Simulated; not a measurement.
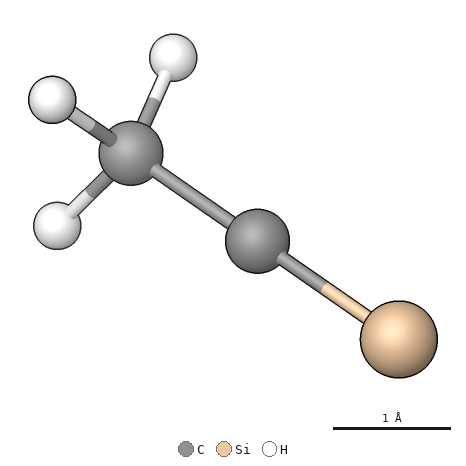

Figure made from data computed with an electronic-structure code.

Ball-and-stick drawing of a structure.

State: charge −1, singlet.

Count the atoms of each element.

Answer. C2H3Si(-), 6 atoms: 2 carbon, 3 hydrogen and 1 silicon.

Count the bonded pairs by element.

Answer. 3 C–H, 1 C–C, 1 C–Si. Sticks follow a distance rule.

The PBE0-D4/def2-TZVPD run behind this (6 atoms in its input) needed 14 s of wall time on 2 threads of Arm Neoverse V1. The host was shared, so the time is rough. The program was a development build.
